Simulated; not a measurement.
# Amorphous HfO₂: distribution of bond angles

Amorphous HfO₂ at 8.75 g/cm³. 72 atoms were held at 3200 K for 0.7 ps with the machine-learned potential MACE-MP-0b2 and cooled to 300 K within 2.7 ps, which gives the atoms little time to settle. After that cell and atoms were relaxed with PBE, which took the density from 8.50 to 8.75 g/cm³.

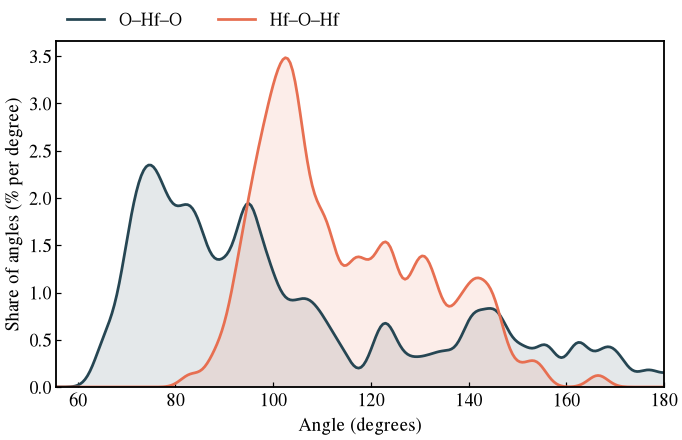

The O–Hf–O angles average 102.9° with a standard deviation of 29.7°; 15 of the 24 Hf atoms have six neighbours, 7 seven and 2 five, counted to 2.7 Å. The Hf–O–Hf angles average 114.4° with a standard deviation of 17.1°. The curves are smoothed by 2°.

Values given without a source come from calculations.

The run (cell relaxation, PBE, HfO2, 72 atoms, k-mesh 1×1×1, cutoff 420 eV) took 9.2 min on 4 threads of Arm Neoverse V1, shared host.
